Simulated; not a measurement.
Molecular dynamics, with input and output: C2H9BSSi (part 1 of 4)

The run: molecular dynamics of C2H9BSSi. Method and program: RKS B3LYP/def2-SVP.

It belongs to a series of runs on one base structure; here: dynamics from the highest image of the converged band. Figures and captions count atoms from 1; the log counts them from 0 in places.

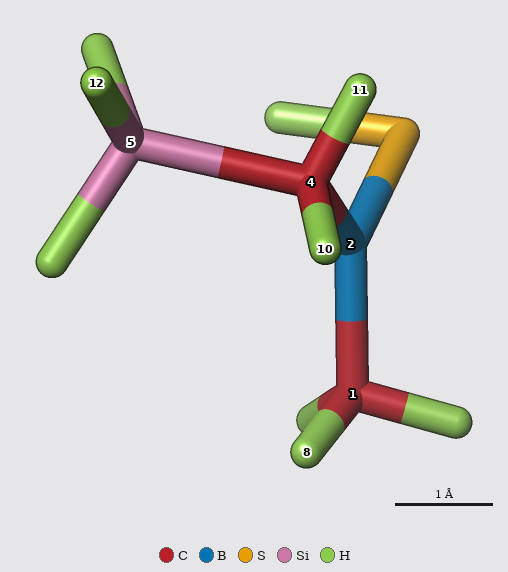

Fig. 1: The starting structure (stick view, seen at a tilt; atoms are numbered from 1 in the order of the input). Bond lengths as drawn: B–C 1.56 to 1.57 Å, B–S 1.90 Å, C–H 1.10 to 1.11 Å, C–Si 1.91 Å, H–S 1.35 Å and H–Si 1.49 Å.

Input file
```yaml
crystal:
  periodic: [false, false, false]
  atoms:
    - { symbol: C, position_ang: [-1.447428, 1.352273, 0.161925] }
    - { symbol: B, position_ang: [0.004028, 0.816082, 0.414057] }
    - { symbol: S, position_ang: [0.758828, 1.061127, 2.140383] }
    - { symbol: C, position_ang: [0.861381, 0.132957, -0.689968] }
    - { symbol: Si, position_ang: [0.634034, -1.75903, -0.663489] }
    - { symbol: H, position_ang: [-1.37845, 2.459049, 0.159673] }
    - { symbol: H, position_ang: [-2.133937, 1.115065, 0.991453] }
    - { symbol: H, position_ang: [-1.897097, 1.044915, -0.79549] }
    - { symbol: H, position_ang: [0.358536, -0.163895, 2.555474] }
    - { symbol: H, position_ang: [0.563383, 0.438946, -1.70896] }
    - { symbol: H, position_ang: [1.943064, 0.293433, -0.55074] }
    - { symbol: H, position_ang: [1.47361, -2.378243, -1.729764] }
    - { symbol: H, position_ang: [1.040196, -2.323224, 0.656369] }
    - { symbol: H, position_ang: [-0.793146, -2.118855, -0.912226] }
basis:
  gaussian: { orbitals: def2-SVP }
hamiltonian:
  xc: b3lyp
md:
  timestep: 0.5
  n_steps: 200
  ensemble: nve
  temperature: 100.0
  initial_velocities: maxwell_boltzmann
  seed: 10080
```

Run on 2 threads of AMD EPYC (Zen 5), 16 GiB of memory available, shared host.

Command:
```bash
dft run input.yaml --threads 2 --pin off --max-ram 3072MiB --backend cpu --events-out ev --progress --plain --runs-dir out
```

Output
```
Engine: dft, x86_64-unknown-linux-gnu
Functional definition: B3LYP
  parameter a0 = 0.2
  parameter ax = 0.72
  parameter ac = 0.81
  exchange = (1 - a0 - ax)*slater_x + ax*b88_x + a0*exact_x
  correlation = (1 - ac)*vwn_rpa_c + ac*lyp_c
1335 factors; integrals over basis functions are off by at most 4.2e-4 eV
mean field evaluation 1: about -21595.2872 eV, gradient 6.0e1 eV
mean field evaluation 2: about -21590.3321 eV, gradient 7.0e1 eV
mean field evaluation 4: about -21604.1284 eV, gradient 3.2e0 eV
mean field evaluation 8: about -21604.1760 eV, gradient 1.1e-1 eV
mean field evaluation 16: about -21604.1761 eV, gradient 2.6e-5 eV
mean field -21604.17607462 eV, -793.9388269057 hartree, gradient 2.6e-5 eV, S^2 0.000000; 0 other end points of the search recorded, 0 dependent functions left out
the calculation of the forces begins
reference -21604.17635250 eV, -793.9388371178 hartree; 28, 28 occupied and 95, 95 virtual orbitals, 1335 factors
md step     0: t =     0.00 fs  T =   100.0 K  F+E_penalty+E_count = -21604.17607462 eV  E_kin = 0.155112 eV  conserved = -21604.02096262 eV  (26 SCF iters)
these checks for a lower state are left out or cut short: starts, cluster_reference, orbital_swaps, neighbouring_geometries, increment
1335 factors; integrals over basis functions are off by at most 4.3e-4 eV
mean field -21604.17264734 eV, -793.9387009556 hartree, gradient 1.1e-5 eV, S^2 0.000000; 0 other end points of the search recorded, 0 dependent functions left out
the calculation of the forces begins
reference -21604.17292498 eV, -793.9387111587 hartree; 28, 28 occupied and 95, 95 virtual orbitals, 1335 factors
md step     1: t =     0.50 fs  T =    97.8 K  F+E_penalty+E_count = -21604.17264734 eV  E_kin = 0.151728 eV  conserved = -21604.02091936 eV  (24 SCF iters)
[... from here on the SCF iterations and repeated set-up lines of each step are left out, up to the last step ...]
md step     2: t =     1.00 fs  T =    91.7 K  F+E_penalty+E_count = -21604.16304047 eV  E_kin = 0.142245 eV  conserved = -21604.02079595 eV  (25 SCF iters)
md step     3: t =     1.50 fs  T =    82.9 K  F+E_penalty+E_count = -21604.14920789 eV  E_kin = 0.128584 eV  conserved = -21604.02062392 eV  (25 SCF iters)
md step     4: t =     2.00 fs  T =    73.1 K  F+E_penalty+E_count = -21604.13386798 eV  E_kin = 0.113422 eV  conserved = -21604.02044589 eV  (24 SCF iters)
md step     5: t =     2.50 fs  T =    64.2 K  F+E_penalty+E_count = -21604.11983303 eV  E_kin = 0.099529 eV  conserved = -21604.02030437 eV  (24 SCF iters)
md step     6: t =     3.00 fs  T =    57.4 K  F+E_penalty+E_count = -21604.10933910 eV  E_kin = 0.089108 eV  conserved = -21604.02023128 eV  (24 SCF iters)
md step     7: t =     3.50 fs  T =    53.7 K  F+E_penalty+E_count = -21604.10354311 eV  E_kin = 0.083303 eV  conserved = -21604.02024024 eV  (24 SCF iters)
md step     8: t =     4.00 fs  T =    52.9 K  F+E_penalty+E_count = -21604.10231106 eV  E_kin = 0.081988 eV  conserved = -21604.02032314 eV  (24 SCF iters)
md step     9: t =     4.50 fs  T =    54.1 K  F+E_penalty+E_count = -21604.10434750 eV  E_kin = 0.083895 eV  conserved = -21604.02045264 eV  (24 SCF iters)
md step    10: t =     5.00 fs  T =    56.1 K  F+E_penalty+E_count = -21604.10762563 eV  E_kin = 0.087036 eV  conserved = -21604.02058990 eV  (25 SCF iters)
md step    11: t =     5.50 fs  T =    57.6 K  F+E_penalty+E_count = -21604.10999786 eV  E_kin = 0.089303 eV  conserved = -21604.02069509 eV  (25 SCF iters)
md step    12: t =     6.00 fs  T =    57.4 K  F+E_penalty+E_count = -21604.10981793 eV  E_kin = 0.089079 eV  conserved = -21604.02073887 eV  (25 SCF iters)
md step    13: t =     6.50 fs  T =    55.2 K  F+E_penalty+E_count = -21604.10639634 eV  E_kin = 0.085685 eV  conserved = -21604.02071112 eV  (25 SCF iters)
md step    14: t =     7.00 fs  T =    51.3 K  F+E_penalty+E_count = -21604.10015252 eV  E_kin = 0.079528 eV  conserved = -21604.02062487 eV  (25 SCF iters)
md step    15: t =     7.50 fs  T =    46.4 K  F+E_penalty+E_count = -21604.09241158 eV  E_kin = 0.071900 eV  conserved = -21604.02051186 eV  (23 SCF iters)
md step    16: t =     8.00 fs  T =    41.6 K  F+E_penalty+E_count = -21604.08491377 eV  E_kin = 0.064502 eV  conserved = -21604.02041129 eV  (24 SCF iters)
md step    17: t =     8.50 fs  T =    37.9 K  F+E_penalty+E_count = -21604.07921353 eV  E_kin = 0.058859 eV  conserved = -21604.02035403 eV  (24 SCF iters)
md step    18: t =     9.00 fs  T =    36.0 K  F+E_penalty+E_count = -21604.07619841 eV  E_kin = 0.055847 eV  conserved = -21604.02035159 eV  (24 SCF iters)
md step    19: t =     9.50 fs  T =    35.8 K  F+E_penalty+E_count = -21604.07590462 eV  E_kin = 0.055511 eV  conserved = -21604.02039389 eV  (24 SCF iters)
md step    20: t =    10.00 fs  T =    36.9 K  F+E_penalty+E_count = -21604.07767311 eV  E_kin = 0.057218 eV  conserved = -21604.02045513 eV  (24 SCF iters)
md step    21: t =    10.50 fs  T =    38.7 K  F+E_penalty+E_count = -21604.08054604 eV  E_kin = 0.060040 eV  conserved = -21604.02050630 eV  (28 SCF iters)
md step    22: t =    11.00 fs  T =    40.7 K  F+E_penalty+E_count = -21604.08371410 eV  E_kin = 0.063186 eV  conserved = -21604.02052769 eV  (25 SCF iters)
md step    23: t =    11.50 fs  T =    42.8 K  F+E_penalty+E_count = -21604.08682945 eV  E_kin = 0.066315 eV  conserved = -21604.02051445 eV  (25 SCF iters)
md step    24: t =    12.00 fs  T =    44.9 K  F+E_penalty+E_count = -21604.09008342 eV  E_kin = 0.069606 eV  conserved = -21604.02047733 eV  (25 SCF iters)
md step    25: t =    12.50 fs  T =    47.5 K  F+E_penalty+E_count = -21604.09404289 eV  E_kin = 0.073606 eV  conserved = -21604.02043716 eV  (25 SCF iters)
md step    26: t =    13.00 fs  T =    50.9 K  F+E_penalty+E_count = -21604.09932772 eV  E_kin = 0.078911 eV  conserved = -21604.02041668 eV  (25 SCF iters)
md step    27: t =    13.50 fs  T =    55.3 K  F+E_penalty+E_count = -21604.10625714 eV  E_kin = 0.085825 eV  conserved = -21604.02043217 eV  (24 SCF iters)
md step    28: t =    14.00 fs  T =    60.7 K  F+E_penalty+E_count = -21604.11459597 eV  E_kin = 0.094109 eV  conserved = -21604.02048722 eV  (25 SCF iters)
md step    29: t =    14.50 fs  T =    66.4 K  F+E_penalty+E_count = -21604.12349533 eV  E_kin = 0.102925 eV  conserved = -21604.02057031 eV  (25 SCF iters)
md step    30: t =    15.00 fs  T =    71.6 K  F+E_penalty+E_count = -21604.13166235 eV  E_kin = 0.111001 eV  conserved = -21604.02066115 eV  (25 SCF iters)
md step    31: t =    15.50 fs  T =    75.4 K  F+E_penalty+E_count = -21604.13770332 eV  E_kin = 0.116973 eV  conserved = -21604.02073075 eV  (25 SCF iters)
md step    32: t =    16.00 fs  T =    77.2 K  F+E_penalty+E_count = -21604.14056272 eV  E_kin = 0.119809 eV  conserved = -21604.02075399 eV  (24 SCF iters)
md step    33: t =    16.50 fs  T =    76.8 K  F+E_penalty+E_count = -21604.13991529 eV  E_kin = 0.119199 eV  conserved = -21604.02071597 eV  (24 SCF iters)
md step    34: t =    17.00 fs  T =    74.6 K  F+E_penalty+E_count = -21604.13639429 eV  E_kin = 0.115776 eV  conserved = -21604.02061829 eV  (24 SCF iters)
md step    35: t =    17.50 fs  T =    71.6 K  F+E_penalty+E_count = -21604.13155975 eV  E_kin = 0.111079 eV  conserved = -21604.02048112 eV  (24 SCF iters)
md step    36: t =    18.00 fs  T =    69.1 K  F+E_penalty+E_count = -21604.12757420 eV  E_kin = 0.107233 eV  conserved = -21604.02034070 eV  (25 SCF iters)
md step    37: t =    18.50 fs  T =    68.6 K  F+E_penalty+E_count = -21604.12663626 eV  E_kin = 0.106397 eV  conserved = -21604.02023905 eV  (25 SCF iters)
md step    38: t =    19.00 fs  T =    71.0 K  F+E_penalty+E_count = -21604.13032544 eV  E_kin = 0.110115 eV  conserved = -21604.02021038 eV  (25 SCF iters)
md step    39: t =    19.50 fs  T =    76.6 K  F+E_penalty+E_count = -21604.13907397 eV  E_kin = 0.118807 eV  conserved = -21604.02026734 eV  (25 SCF iters)
md step    40: t =    20.00 fs  T =    84.8 K  F+E_penalty+E_count = -21604.15197347 eV  E_kin = 0.131579 eV  conserved = -21604.02039470 eV  (25 SCF iters)
md step    41: t =    20.50 fs  T =    94.4 K  F+E_penalty+E_count = -21604.16701252 eV  E_kin = 0.146459 eV  conserved = -21604.02055402 eV  (25 SCF iters)
md step    42: t =    21.00 fs  T =   103.8 K  F+E_penalty+E_count = -21604.18167318 eV  E_kin = 0.160976 eV  conserved = -21604.02069766 eV  (24 SCF iters)
md step    43: t =    21.50 fs  T =   111.5 K  F+E_penalty+E_count = -21604.19367212 eV  E_kin = 0.172887 eV  conserved = -21604.02078540 eV  (30 SCF iters)
md step    44: t =    22.00 fs  T =   116.6 K  F+E_penalty+E_count = -21604.20158970 eV  E_kin = 0.180792 eV  conserved = -21604.02079753 eV  (28 SCF iters)
md step    45: t =    22.50 fs  T =   118.9 K  F+E_penalty+E_count = -21604.20519183 eV  E_kin = 0.184454 eV  conserved = -21604.02073739 eV  (31 SCF iters)
md step    46: t =    23.00 fs  T =   119.1 K  F+E_penalty+E_count = -21604.20538586 eV  E_kin = 0.184757 eV  conserved = -21604.02062888 eV  (30 SCF iters)
md step    47: t =    23.50 fs  T =   118.2 K  F+E_penalty+E_count = -21604.20386512 eV  E_kin = 0.183360 eV  conserved = -21604.02050464 eV  (30 SCF iters)
md step    48: t =    24.00 fs  T =   117.5 K  F+E_penalty+E_count = -21604.20259357 eV  E_kin = 0.182197 eV  conserved = -21604.02039699 eV  (31 SCF iters)
md step    49: t =    24.50 fs  T =   118.0 K  F+E_penalty+E_count = -21604.20329071 eV  E_kin = 0.182961 eV  conserved = -21604.02032984 eV  (31 SCF iters)
md step    50: t =    25.00 fs  T =   120.4 K  F+E_penalty+E_count = -21604.20705326 eV  E_kin = 0.186740 eV  conserved = -21604.02031303 eV  (30 SCF iters)
md step    51: t =    25.50 fs  T =   125.0 K  F+E_penalty+E_count = -21604.21419223 eV  E_kin = 0.193850 eV  conserved = -21604.02034271 eV  (30 SCF iters)
md step    52: t =    26.00 fs  T =   131.4 K  F+E_penalty+E_count = -21604.22428900 eV  E_kin = 0.203885 eV  conserved = -21604.02040419 eV  (30 SCF iters)
md step    53: t =    26.50 fs  T =   139.2 K  F+E_penalty+E_count = -21604.23642307 eV  E_kin = 0.215946 eV  conserved = -21604.02047722 eV  (30 SCF iters)
md step    54: t =    27.00 fs  T =   147.6 K  F+E_penalty+E_count = -21604.24949149 eV  E_kin = 0.228951 eV  conserved = -21604.02054097 eV  (29 SCF iters)
md step    55: t =    27.50 fs  T =   156.0 K  F+E_penalty+E_count = -21604.26253631 eV  E_kin = 0.241957 eV  conserved = -21604.02057939 eV  (30 SCF iters)
md step    56: t =    28.00 fs  T =   164.0 K  F+E_penalty+E_count = -21604.27499849 eV  E_kin = 0.254414 eV  conserved = -21604.02058484 eV  (30 SCF iters)
md step    57: t =    28.50 fs  T =   171.7 K  F+E_penalty+E_count = -21604.28683398 eV  E_kin = 0.266273 eV  conserved = -21604.02056103 eV  (30 SCF iters)
md step    58: t =    29.00 fs  T =   179.2 K  F+E_penalty+E_count = -21604.29844991 eV  E_kin = 0.277928 eV  conserved = -21604.02052218 eV  (29 SCF iters)
md step    59: t =    29.50 fs  T =   187.0 K  F+E_penalty+E_count = -21604.31047245 eV  E_kin = 0.289983 eV  conserved = -21604.02048939 eV  (29 SCF iters)
md step    60: t =    30.00 fs  T =   195.3 K  F+E_penalty+E_count = -21604.32342192 eV  E_kin = 0.302940 eV  conserved = -21604.02048157 eV  (29 SCF iters)
md step    61: t =    30.50 fs  T =   204.3 K  F+E_penalty+E_count = -21604.33743117 eV  E_kin = 0.316927 eV  conserved = -21604.02050416 eV  (29 SCF iters)
md step    62: t =    31.00 fs  T =   213.8 K  F+E_penalty+E_count = -21604.35215381 eV  E_kin = 0.331607 eV  conserved = -21604.02054708 eV  (30 SCF iters)
md step    63: t =    31.50 fs  T =   223.3 K  F+E_penalty+E_count = -21604.36691940 eV  E_kin = 0.346332 eV  conserved = -21604.02058765 eV  (29 SCF iters)
md step    64: t =    32.00 fs  T =   232.4 K  F+E_penalty+E_count = -21604.38107972 eV  E_kin = 0.360478 eV  conserved = -21604.02060201 eV  (30 SCF iters)
md step    65: t =    32.50 fs  T =   241.0 K  F+E_penalty+E_count = -21604.39437965 eV  E_kin = 0.373803 eV  conserved = -21604.02057666 eV  (30 SCF iters)
md step    66: t =    33.00 fs  T =   249.3 K  F+E_penalty+E_count = -21604.40717169 eV  E_kin = 0.386656 eV  conserved = -21604.02051564 eV  (29 SCF iters)
md step    67: t =    33.50 fs  T =   257.8 K  F+E_penalty+E_count = -21604.42036457 eV  E_kin = 0.399925 eV  conserved = -21604.02043934 eV  (29 SCF iters)
md step    68: t =    34.00 fs  T =   267.4 K  F+E_penalty+E_count = -21604.43511895 eV  E_kin = 0.414742 eV  conserved = -21604.02037666 eV  (30 SCF iters)
md step    69: t =    34.50 fs  T =   278.5 K  F+E_penalty+E_count = -21604.45240822 eV  E_kin = 0.432054 eV  conserved = -21604.02035416 eV  (30 SCF iters)
md step    70: t =    35.00 fs  T =   291.5 K  F+E_penalty+E_count = -21604.47260983 eV  E_kin = 0.452223 eV  conserved = -21604.02038676 eV  (28 SCF iters)
md step    71: t =    35.50 fs  T =   306.1 K  F+E_penalty+E_count = -21604.49527226 eV  E_kin = 0.474799 eV  conserved = -21604.02047318 eV  (30 SCF iters)
md step    72: t =    36.00 fs  T =   321.4 K  F+E_penalty+E_count = -21604.51913120 eV  E_kin = 0.498535 eV  conserved = -21604.02059668 eV  (29 SCF iters)
md step    73: t =    36.50 fs  T =   336.3 K  F+E_penalty+E_count = -21604.54236348 eV  E_kin = 0.521633 eV  conserved = -21604.02073084 eV  (29 SCF iters)
md step    74: t =    37.00 fs  T =   349.5 K  F+E_penalty+E_count = -21604.56299628 eV  E_kin = 0.542149 eV  conserved = -21604.02084679 eV  (30 SCF iters)
md step    75: t =    37.50 fs  T =   360.0 K  F+E_penalty+E_count = -21604.57936119 eV  E_kin = 0.558442 eV  conserved = -21604.02091954 eV  (30 SCF iters)
md step    76: t =    38.00 fs  T =   367.2 K  F+E_penalty+E_count = -21604.59049021 eV  E_kin = 0.569557 eV  conserved = -21604.02093273 eV  (30 SCF iters)
md step    77: t =    38.50 fs  T =   371.0 K  F+E_penalty+E_count = -21604.59637442 eV  E_kin = 0.575493 eV  conserved = -21604.02088111 eV  (30 SCF iters)
md step    78: t =    39.00 fs  T =   372.2 K  F+E_penalty+E_count = -21604.59803440 eV  E_kin = 0.577261 eV  conserved = -21604.02077303 eV  (29 SCF iters)
md step    79: t =    39.50 fs  T =   371.8 K  F+E_penalty+E_count = -21604.59736963 eV  E_kin = 0.576738 eV  conserved = -21604.02063172 eV  (29 SCF iters)
md step    80: t =    40.00 fs  T =   371.5 K  F+E_penalty+E_count = -21604.59678393 eV  E_kin = 0.576293 eV  conserved = -21604.02049087 eV  (29 SCF iters)
md step    81: t =    40.50 fs  T =   372.8 K  F+E_penalty+E_count = -21604.59864325 eV  E_kin = 0.578256 eV  conserved = -21604.02038756 eV  (29 SCF iters)
md step    82: t =    41.00 fs  T =   376.7 K  F+E_penalty+E_count = -21604.60468472 eV  E_kin = 0.584332 eV  conserved = -21604.02035236 eV  (29 SCF iters)
md step    83: t =    41.50 fs  T =   383.7 K  F+E_penalty+E_count = -21604.61554533 eV  E_kin = 0.595149 eV  conserved = -21604.02039659 eV  (28 SCF iters)
md step    84: t =    42.00 fs  T =   393.3 K  F+E_penalty+E_count = -21604.63058364 eV  E_kin = 0.610076 eV  conserved = -21604.02050800 eV  (29 SCF iters)
md step    85: t =    42.50 fs  T =   404.5 K  F+E_penalty+E_count = -21604.64807100 eV  E_kin = 0.627416 eV  conserved = -21604.02065516 eV  (30 SCF iters)
md step    86: t =    43.00 fs  T =   415.8 K  F+E_penalty+E_count = -21604.66568740 eV  E_kin = 0.644890 eV  conserved = -21604.02079735 eV  (29 SCF iters)
md step    87: t =    43.50 fs  T =   425.7 K  F+E_penalty+E_count = -21604.68114767 eV  E_kin = 0.660247 eV  conserved = -21604.02090091 eV  (30 SCF iters)
md step    88: t =    44.00 fs  T =   433.1 K  F+E_penalty+E_count = -21604.69273758 eV  E_kin = 0.671790 eV  conserved = -21604.02094765 eV  (29 SCF iters)
md step    89: t =    44.50 fs  T =   437.5 K  F+E_penalty+E_count = -21604.69961036 eV  E_kin = 0.678674 eV  conserved = -21604.02093652 eV  (30 SCF iters)
md step    90: t =    45.00 fs  T =   439.0 K  F+E_penalty+E_count = -21604.70180333 eV  E_kin = 0.680920 eV  conserved = -21604.02088380 eV  (30 SCF iters)
md step    91: t =    45.50 fs  T =   437.9 K  F+E_penalty+E_count = -21604.70001782 eV  E_kin = 0.679208 eV  conserved = -21604.02080984 eV  (29 SCF iters)
md step    92: t =    46.00 fs  T =   434.9 K  F+E_penalty+E_count = -21604.69529800 eV  E_kin = 0.674564 eV  conserved = -21604.02073408 eV  (30 SCF iters)
md step    93: t =    46.50 fs  T =   430.7 K  F+E_penalty+E_count = -21604.68872010 eV  E_kin = 0.668049 eV  conserved = -21604.02067081 eV  (29 SCF iters)
md step    94: t =    47.00 fs  T =   425.8 K  F+E_penalty+E_count = -21604.68116790 eV  E_kin = 0.660540 eV  conserved = -21604.02062750 eV  (30 SCF iters)
md step    95: t =    47.50 fs  T =   420.7 K  F+E_penalty+E_count = -21604.67321488 eV  E_kin = 0.652608 eV  conserved = -21604.02060692 eV  (30 SCF iters)
md step    96: t =    48.00 fs  T =   415.5 K  F+E_penalty+E_count = -21604.66509029 eV  E_kin = 0.644483 eV  conserved = -21604.02060771 eV  (30 SCF iters)
md step    97: t =    48.50 fs  T =   410.1 K  F+E_penalty+E_count = -21604.65670978 eV  E_kin = 0.636085 eV  conserved = -21604.02062495 eV  (29 SCF iters)
md step    98: t =    49.00 fs  T =   404.3 K  F+E_penalty+E_count = -21604.64776037 eV  E_kin = 0.627110 eV  conserved = -21604.02065067 eV  (30 SCF iters)
md step    99: t =    49.50 fs  T =   397.9 K  F+E_penalty+E_count = -21604.63783200 eV  E_kin = 0.617157 eV  conserved = -21604.02067451 eV  (30 SCF iters)
md step   100: t =    50.00 fs  T =   390.6 K  F+E_penalty+E_count = -21604.62657477 eV  E_kin = 0.605888 eV  conserved = -21604.02068713 eV  (30 SCF iters)
md step   101: t =    50.50 fs  T =   382.4 K  F+E_penalty+E_count = -21604.61383137 eV  E_kin = 0.593146 eV  conserved = -21604.02068491 eV  (29 SCF iters)
md step   102: t =    51.00 fs  T =   373.3 K  F+E_penalty+E_count = -21604.59967872 eV  E_kin = 0.579006 eV  conserved = -21604.02067237 eV  (29 SCF iters)
md step   103: t =    51.50 fs  T =   363.4 K  F+E_penalty+E_count = -21604.58434277 eV  E_kin = 0.563681 eV  conserved = -21604.02066128 eV  (30 SCF iters)
```

Run time: the B3LYP/def2-SVP dynamics run behind this (14 atoms in its input) took 5.1 min of wall time on 2 threads of AMD EPYC 9R45 (Zen 5). The machine was shared, and the program was a development build.
